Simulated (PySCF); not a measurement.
```xyz
17
charge 0, multiplicity 1
C     2.7775   -0.3914   -0.4358
O     2.0056    0.2686    0.5426
C     0.6457    0.2719    0.2921
C     0.0875    1.2564   -0.5153
C    -1.2813    1.2956   -0.7003
C    -2.0988    0.3539   -0.1015
C    -1.5399   -0.6397    0.6936
O    -2.2959   -1.5941    1.2976
C    -0.1637   -0.6814    0.8878
H     2.5667   -1.4671   -0.4448
H     2.5954    0.0131   -1.4375
H     3.8192   -0.2269   -0.1652
H     0.7311    1.9882   -0.9766
H    -1.7180    2.0673   -1.3166
H    -3.1704    0.3911   -0.2455
H    -3.2286   -1.4454    1.1007
H     0.2608   -1.4481    1.5148
```

Geometry: an image of a reaction path computed with GFN2-xTB, not a minimum.

Work out the structure from the coordinates.

The molecule is C₇H₈O₂. Its SMILES string is `COc1cccc(O)c1`. Independent rings (smallest set): 1 of 6 members, 1 of them aromatic. Among its groups: phenol, ether. Coordination: 1 C tetrahedral; 2 O bent; 6 C trigonal planar.

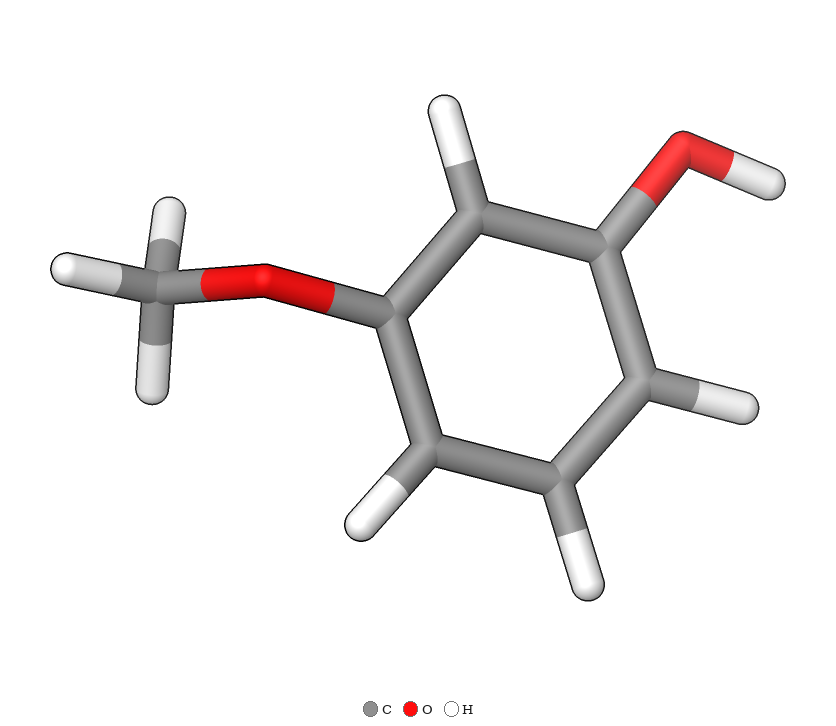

The PBE0/pcSseg-1 NMR shielding run behind this (17 atoms in its input) took 27 s of wall time on one thread of Intel Xeon at 2.6 GHz, with a peak memory of 0.88 GiB. The host was shared with other jobs.
